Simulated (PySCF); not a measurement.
## Electronic structure of C5H13OPSSi in real space

```yaml
atoms:
  - { symbol: C, position_ang: [2.7260, 0.0038, 0.7968] }
  - { symbol: C, position_ang: [1.6549, 0.6974, -0.0331] }
  - { symbol: P, position_ang: [-0.0163, 0.0746, 0.4783] }
  - { symbol: S, position_ang: [-0.4807, 0.4600, 2.3241] }
  - { symbol: C, position_ang: [-0.1560, -1.6482, -0.0568] }
  - { symbol: Si, position_ang: [-1.9880, -2.1884, -0.3082] }
  - { symbol: C, position_ang: [-1.2464, 0.9523, -0.6081] }
  - { symbol: C, position_ang: [-1.1260, 2.4405, -0.6697] }
  - { symbol: O, position_ang: [-2.1541, 0.3117, -1.0770] }
  - { symbol: H, position_ang: [3.7066, 0.4307, 0.5961] }
  - { symbol: H, position_ang: [2.5043, 0.1259, 1.8567] }
  - { symbol: H, position_ang: [2.7611, -1.0615, 0.5748] }
  - { symbol: H, position_ang: [1.7980, 0.5228, -1.1028] }
  - { symbol: H, position_ang: [1.6712, 1.7745, 0.1586] }
  - { symbol: H, position_ang: [0.4204, -1.7812, -0.9727] }
  - { symbol: H, position_ang: [0.3005, -2.2490, 0.7313] }
  - { symbol: H, position_ang: [-2.3022, -2.1543, -1.7297] }
  - { symbol: H, position_ang: [-2.8958, -1.5009, 0.5967] }
  - { symbol: H, position_ang: [-1.9446, -3.6034, 0.1027] }
  - { symbol: H, position_ang: [-0.3491, 2.7028, -1.3890] }
  - { symbol: H, position_ang: [-0.8282, 2.8168, 0.3091] }
  - { symbol: H, position_ang: [-2.0659, 2.8925, -0.9798] }
```

Geometry: GFN2-xTB.

Computed with PBE0/pcSseg-1, SCF density, gas phase, non-relativistic (PySCF 2.14.0).

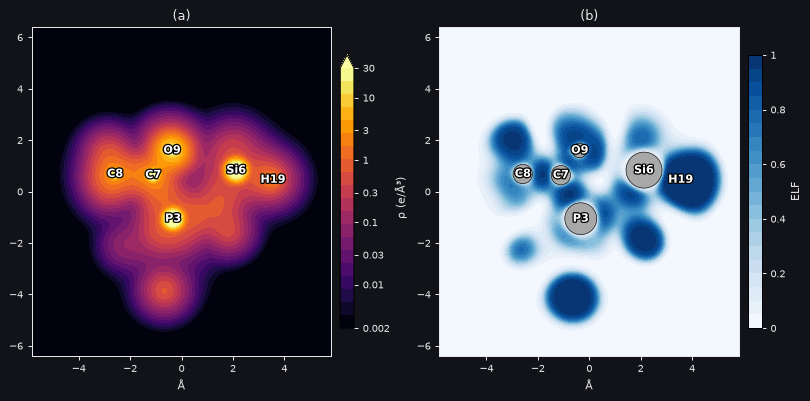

Figure 1. (a) total electron density; (b) electron localisation function on the plane of atoms P3, C7 and O9. Grey discs cover the atomic cores in the ELF map.

Q: What does the map show?

A: The plane passes through P, Si, C, O and H nuclei. C–O (1.21 Å): ρ is about 3.3 e/Å³ halfway; the ELF peaks at about 0.85 between the atoms (a short, multiple covalent bond). C–C (1.49 Å): ρ is about 1.8 e/Å³ halfway; the ELF peaks at about 0.95 between the atoms, as expected for a covalent bond. C–P (1.86 Å): ρ at the midpoint is about 1.2 e/Å³; the ELF peaks at about 0.95 between the atoms (a shared electron pair). The ELF also peaks beside O9, away from the bonds: lone-pair regions.

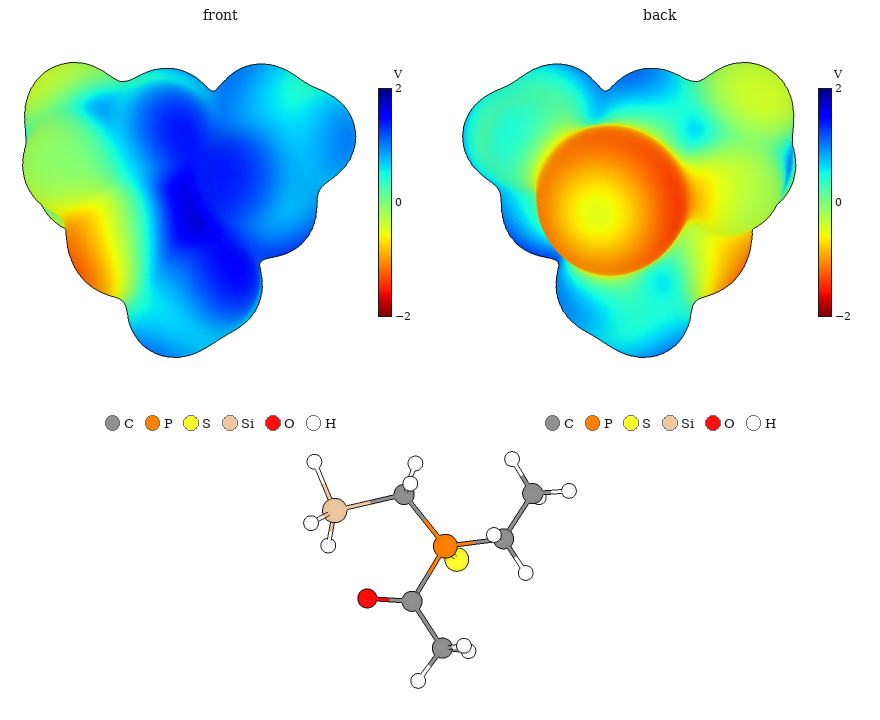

Figure 2. The molecular electrostatic potential painted on the density surface at 0.002 e/bohr³, seen from the front and from behind; red is negative and blue positive. The bare structure is drawn below in the same view.

Q: Which sites attract a positive test charge, and which a negative one?

A: A positive charge is drawn to the negative regions and a negative charge to the positive ones. The most negative region (about −1.3 V) lies over S4, the most positive (about +1.6 V) over P3, C7 and H13.

Run time: the PBE0/pcSseg-1 NMR shielding run behind this (22 atoms in its input) took 3.8 min (wall time) on one thread (processor not recorded).
